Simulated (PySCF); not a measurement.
**NH3: NMR shifts at several levels of theory**

How much do the NMR shifts of NH3 (`N`) depend on the level of theory, and what does each level cost?

Programs: PySCF 2.14.0, with density-fitted response routines of our own. Each step states its level of theory. These are calculated values for one molecule in the gas phase, unless marked as measured. Atoms are numbered from 0 throughout.

### Step 1. The starting structure

4 atoms, charge 0, multiplicity 1; geometry from: GFN2-xTB.

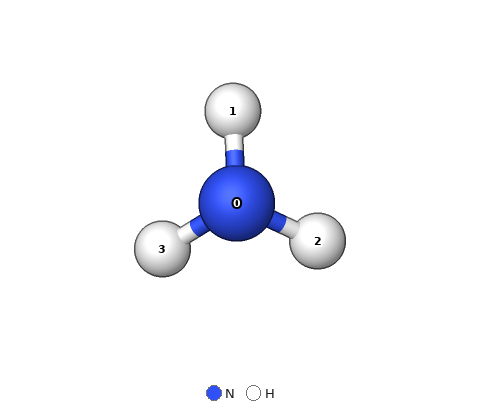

The starting geometry (nitrogen blue, hydrogen white), atoms numbered.

### Step 2. Shielding tensors: X3LYP/cc-pVDZ

What the job is given:

```
{"job": {"kind": "nmr", "xc": "X3LYP", "basis": "cc-pVDZ", "pop": false}, "charge": 0, "multiplicity": 1}
N      0.005567     0.002694     0.269341
H      0.924501    -0.196064    -0.106804
H     -0.630350    -0.700539    -0.086466
H     -0.289484     0.898682    -0.098925
```

With the program's defaults for keys left out, this is: GIAO X3LYP/cc-pVDZ NMR shielding, non-relativistic, gas phase.

Started as:

```console
> OMP_NUM_THREADS=1 python probes_run.py task.json out
```

The driver reads the jobs from task.json and runs them one after another.

The log of the run:

```text
coarse grid: 2928 points
cycle   1  E = -56.4856118771  dE = -5.777e-02  |g| = 4.080e-01  |ddm| = 3.136e+00
cycle   2  E = -56.4626365066  dE =  2.298e-02  |g| = 5.225e-01  |ddm| = 1.224e+00
cycle   3  E = -56.5220728556  dE = -5.944e-02  |g| = 1.702e-02  |ddm| = 7.125e-01
cycle   4  E = -56.5221371977  dE = -6.434e-05  |g| = 2.064e-03  |ddm| = 2.571e-02
cycle   5  E = -56.5221380502  dE = -8.526e-07  |g| = 2.766e-04  |ddm| = 2.865e-03
final grid: 27112 points
cycle   6  E = -56.5245880832  dE = -4.118e-06  |g| = 3.874e-03  |ddm| = 1.502e-02
cycle   7  E = -56.5245857457  dE =  2.338e-06  |g| = 5.138e-03  |ddm| = 1.234e-02
cycle   8  E = -56.5245912851  dE = -5.539e-06  |g| = 3.147e-05  |ddm| = 7.041e-03
cycle   9  E = -56.5245912854  dE = -3.061e-10  |g| = 9.131e-06  |ddm| = 6.751e-05
converged SCF energy = -56.5245912854

GIAO shielding tensors (ppm)
atom      isotropic    diamagn.    paramagn.     s11        s22        s33       span
  0 N      274.033     306.759     -32.726    239.566    291.256    291.277     51.711
  1 H       32.111      30.864       1.248     26.485     27.602     42.247     15.762
  2 H       32.109      30.864       1.244     26.484     27.599     42.242     15.758
  3 H       32.109      30.863       1.246     26.485     27.599     42.244     15.759
```

Run time: 0.3 s. Hardware: 1 thread, shared host.

Shifts follow as δ = σ(reference) − σ, with reference shieldings (ppm) from runs at the same level and on the same kind of geometry: ¹H TMS 31.82, ¹⁵N NH3 274.0. The references are single molecules in the gas phase, so shifts against H2O, NH3, PH3, H3PO4 or CFCl3 are not on the usual liquid scales and can be off by tens of ppm. This molecule is itself the reference for ¹⁵N, where its shift is zero by definition. Atoms listed in one row are averaged.

| atoms | environment | σ (ppm) | δ (ppm) |
| --- | --- | --- | --- |
| H1, H2, H3 | hydrogen on a nitrogen | 32.11 | -0.29 |
| N0 | nitrogen bonded to 3 H | 274.0 | 0.0 |

### Step 3. NMR shieldings: PW91/cc-pVDZ

What the job is given:

```
{"job": {"kind": "nmr", "xc": "PW91", "basis": "cc-pVDZ", "pop": false}, "charge": 0, "multiplicity": 1}
N      0.005567     0.002694     0.269341
H      0.924501    -0.196064    -0.106804
H     -0.630350    -0.700539    -0.086466
H     -0.289484     0.898682    -0.098925
```

Method: GIAO PW91/cc-pVDZ NMR shielding, non-relativistic, gas phase.

The log of the run:

```text
coarse grid: 2928 points
cycle   1  E = -56.4683078091  dE = -2.871e-02  |g| = 4.928e-01  |ddm| = 3.253e+00
cycle   2  E = -56.3734069395  dE =  9.490e-02  |g| = 8.061e-01  |ddm| = 1.731e+00
cycle   3  E = -56.5217844840  dE = -1.484e-01  |g| = 2.390e-02  |ddm| = 1.098e+00
cycle   4  E = -56.5219243346  dE = -1.399e-04  |g| = 3.900e-03  |ddm| = 4.166e-02
cycle   5  E = -56.5219275925  dE = -3.258e-06  |g| = 5.942e-04  |ddm| = 5.297e-03
final grid: 27112 points
cycle   6  E = -56.5238653460  dE = -6.087e-06  |g| = 6.654e-03  |ddm| = 2.793e-02
cycle   7  E = -56.5238484567  dE =  1.689e-05  |g| = 1.111e-02  |ddm| = 2.355e-02
cycle   8  E = -56.5238746883  dE = -2.623e-05  |g| = 8.838e-05  |ddm| = 1.494e-02
cycle   9  E = -56.5238746900  dE = -1.751e-09  |g| = 1.404e-05  |ddm| = 1.466e-04
cycle  10  E = -56.5238746901  dE = -4.874e-11  |g| = 1.065e-06  |ddm| = 2.841e-05
converged SCF energy = -56.5238746901

GIAO shielding tensors (ppm)
atom      isotropic    diamagn.    paramagn.     s11        s22        s33       span
  0 N      273.473     306.674     -33.201    238.515    290.942    290.962     52.447
  1 H       32.165      30.861       1.303     26.609     27.729     42.156     15.548
  2 H       32.162      30.862       1.300     26.608     27.727     42.152     15.544
  3 H       32.163      30.861       1.302     26.608     27.727     42.153     15.545
```

It took 0.4 s on 1 thread, shared host.

In short: δ N0 0.0, H1 -0.52 ppm (means over like atoms).

### Step 4. Nuclear shieldings: HF/cc-pVTZ

What the job is given:

```
{"job": {"kind": "nmr", "xc": "HF", "basis": "cc-pVTZ", "pop": false}, "charge": 0, "multiplicity": 1}
N      0.005567     0.002694     0.269341
H      0.924501    -0.196064    -0.106804
H     -0.630350    -0.700539    -0.086466
H     -0.289484     0.898682    -0.098925
```

Level: GIAO HF/cc-pVTZ NMR shielding, non-relativistic, gas phase.

The log of the run:

```text
final grid: 27112 points
cycle   1  E = -56.2043570752  dE = -1.551e-01  |g| = 2.349e-01  |ddm| = 3.125e+00
cycle   2  E = -56.2164109797  dE = -1.205e-02  |g| = 7.927e-02  |ddm| = 4.525e-01
cycle   3  E = -56.2176309181  dE = -1.220e-03  |g| = 2.372e-02  |ddm| = 1.296e-01
cycle   4  E = -56.2177800475  dE = -1.491e-04  |g| = 5.084e-03  |ddm| = 3.618e-02
cycle   5  E = -56.2177933664  dE = -1.332e-05  |g| = 1.138e-03  |ddm| = 1.193e-02
cycle   6  E = -56.2177945712  dE = -1.205e-06  |g| = 3.139e-04  |ddm| = 3.648e-03
cycle   7  E = -56.2177946751  dE = -1.039e-07  |g| = 4.745e-05  |ddm| = 1.336e-03
cycle   8  E = -56.2177946768  dE = -1.764e-09  |g| = 4.505e-06  |ddm| = 2.069e-04
cycle   9  E = -56.2177946769  dE = -1.238e-11  |g| = 7.604e-07  |ddm| = 2.336e-05
converged SCF energy = -56.2177946769

GIAO shielding tensors (ppm)
atom      isotropic    diamagn.    paramagn.     s11        s22        s33       span
  0 N      267.560     309.039     -41.479    236.091    283.284    283.304     47.214
  1 H       31.726      30.620       1.106     25.815     26.685     42.679     16.864
  2 H       31.723      30.618       1.105     25.813     26.681     42.674     16.861
  3 H       31.724      30.618       1.105     25.814     26.682     42.676     16.862
```

Run time: 0.2 s. Hardware: 1 thread, shared host.

This run: δ N0 0.0, H1 0.47 ppm (means over like atoms).

### Step 5. Shielding tensors: LDA/cc-pVTZ

What the job is given:

```
{"job": {"kind": "nmr", "xc": "LDA", "basis": "cc-pVTZ", "pop": false}, "charge": 0, "multiplicity": 1}
N      0.005567     0.002694     0.269341
H      0.924501    -0.196064    -0.106804
H     -0.630350    -0.700539    -0.086466
H     -0.289484     0.898682    -0.098925
```

With the program's defaults for keys left out, this is: GIAO LDA/cc-pVTZ NMR shielding, non-relativistic, gas phase.

The log of the run:

```text
coarse grid: 2928 points
cycle   1  E = -56.0498365407  dE = -5.462e-02  |g| = 5.014e-01  |ddm| = 3.717e+00
cycle   2  E = -55.9254254044  dE =  1.244e-01  |g| = 9.096e-01  |ddm| = 1.762e+00
cycle   3  E = -56.1043435341  dE = -1.789e-01  |g| = 1.939e-02  |ddm| = 1.158e+00
cycle   4  E = -56.1044146267  dE = -7.109e-05  |g| = 6.507e-03  |ddm| = 3.428e-02
cycle   5  E = -56.1044232875  dE = -8.661e-06  |g| = 4.147e-04  |ddm| = 9.037e-03
final grid: 27112 points
cycle   6  E = -56.1001690821  dE = -1.851e-05  |g| = 4.392e-03  |ddm| = 2.598e-02
cycle   7  E = -56.1001611037  dE =  7.978e-06  |g| = 7.739e-03  |ddm| = 1.522e-02
cycle   8  E = -56.1001727025  dE = -1.160e-05  |g| = 2.944e-04  |ddm| = 9.991e-03
cycle   9  E = -56.1001727196  dE = -1.716e-08  |g| = 2.432e-05  |ddm| = 3.689e-04
cycle  10  E = -56.1001727198  dE = -1.387e-10  |g| = 1.619e-06  |ddm| = 4.234e-05
converged SCF energy = -56.1001727198

GIAO shielding tensors (ppm)
atom      isotropic    diamagn.    paramagn.     s11        s22        s33       span
  0 N      272.489     309.229     -36.740    232.850    292.301    292.317     59.467
  1 H       31.641      30.570       1.071     25.901     26.529     42.492     16.591
  2 H       31.637      30.568       1.069     25.899     26.525     42.488     16.589
  3 H       31.638      30.568       1.070     25.900     26.526     42.489     16.589
```

Run time: 0.5 s. Hardware: 1 thread, shared host.

This run: δ N0 0.0, H1 -0.36 ppm (means over like atoms).

### Step 6. Nuclear shieldings: PBE/cc-pVTZ

What the job is given:

```
{"job": {"kind": "nmr", "xc": "PBE", "basis": "cc-pVTZ", "pop": false}, "charge": 0, "multiplicity": 1}
N      0.005567     0.002694     0.269341
H      0.924501    -0.196064    -0.106804
H     -0.630350    -0.700539    -0.086466
H     -0.289484     0.898682    -0.098925
```

Method: GIAO PBE/cc-pVTZ NMR shielding, non-relativistic, gas phase.

The log of the run:

```text
coarse grid: 2928 points
cycle   1  E = -56.4577151039  dE = -5.244e-02  |g| = 4.895e-01  |ddm| = 3.755e+00
cycle   2  E = -56.3456447526  dE =  1.121e-01  |g| = 8.664e-01  |ddm| = 1.724e+00
cycle   3  E = -56.5096740460  dE = -1.640e-01  |g| = 1.825e-02  |ddm| = 1.121e+00
cycle   4  E = -56.5097375658  dE = -6.352e-05  |g| = 5.670e-03  |ddm| = 3.315e-02
cycle   5  E = -56.5097441473  dE = -6.581e-06  |g| = 3.635e-04  |ddm| = 7.497e-03
final grid: 27112 points
cycle   6  E = -56.5064669596  dE = -1.569e-05  |g| = 9.692e-03  |ddm| = 3.791e-02
cycle   7  E = -56.5064290110  dE =  3.795e-05  |g| = 1.684e-02  |ddm| = 3.393e-02
cycle   8  E = -56.5064848832  dE = -5.587e-05  |g| = 3.492e-04  |ddm| = 2.188e-02
cycle   9  E = -56.5064849083  dE = -2.508e-08  |g| = 4.498e-05  |ddm| = 4.559e-04
cycle  10  E = -56.5064849087  dE = -4.467e-10  |g| = 2.825e-06  |ddm| = 7.093e-05
converged SCF energy = -56.5064849087

GIAO shielding tensors (ppm)
atom      isotropic    diamagn.    paramagn.     s11        s22        s33       span
  0 N      268.485     311.018     -42.533    229.619    287.910    287.927     58.309
  1 H       32.000      30.910       1.090     26.392     27.180     42.426     16.034
  2 H       31.996      30.908       1.088     26.390     27.177     42.422     16.031
  3 H       31.997      30.908       1.089     26.391     27.177     42.423     16.032
```

Run time: 0.8 s. Hardware: 1 thread, shared host.

This run: δ N0 0.0, H1 -0.32 ppm (means over like atoms).

### Step 7. NMR shieldings: BLYP/cc-pVTZ

What the job is given:

```
{"job": {"kind": "nmr", "xc": "BLYP", "basis": "cc-pVTZ", "pop": false}, "charge": 0, "multiplicity": 1}
N      0.005567     0.002694     0.269341
H      0.924501    -0.196064    -0.106804
H     -0.630350    -0.700539    -0.086466
H     -0.289484     0.898682    -0.098925
```

With the program's defaults for keys left out, this is: GIAO BLYP/cc-pVTZ NMR shielding, non-relativistic, gas phase.

The log of the run:

```text
coarse grid: 2928 points
cycle   1  E = -56.5019518431  dE = -4.543e-02  |g| = 5.149e-01  |ddm| = 3.937e+00
cycle   2  E = -56.3666287638  dE =  1.353e-01  |g| = 9.342e-01  |ddm| = 1.881e+00
cycle   3  E = -56.5586753113  dE = -1.920e-01  |g| = 2.062e-02  |ddm| = 1.243e+00
cycle   4  E = -56.5587643448  dE = -8.903e-05  |g| = 6.276e-03  |ddm| = 4.084e-02
cycle   5  E = -56.5587724829  dE = -8.138e-06  |g| = 4.491e-04  |ddm| = 8.788e-03
final grid: 27112 points
cycle   6  E = -56.5568402247  dE = -1.594e-05  |g| = 6.930e-03  |ddm| = 2.776e-02
cycle   7  E = -56.5568189630  dE =  2.126e-05  |g| = 1.245e-02  |ddm| = 2.531e-02
cycle   8  E = -56.5568493994  dE = -3.044e-05  |g| = 2.768e-04  |ddm| = 1.647e-02
cycle   9  E = -56.5568494151  dE = -1.566e-08  |g| = 3.461e-05  |ddm| = 3.857e-04
cycle  10  E = -56.5568494153  dE = -2.707e-10  |g| = 3.585e-06  |ddm| = 6.115e-05
converged SCF energy = -56.5568494153

GIAO shielding tensors (ppm)
atom      isotropic    diamagn.    paramagn.     s11        s22        s33       span
  0 N      265.660     310.656     -44.996    225.312    285.825    285.844     60.531
  1 H       32.122      30.932       1.191     26.614     27.436     42.317     15.704
  2 H       32.119      30.930       1.189     26.612     27.433     42.313     15.701
  3 H       32.120      30.930       1.190     26.613     27.434     42.314     15.701
```

Run time: 0.8 s. Hardware: 1 thread, shared host.

Key values: δ N0 0.0, H1 -0.23 ppm (means over like atoms).

(Continued in part 2 of 2.)
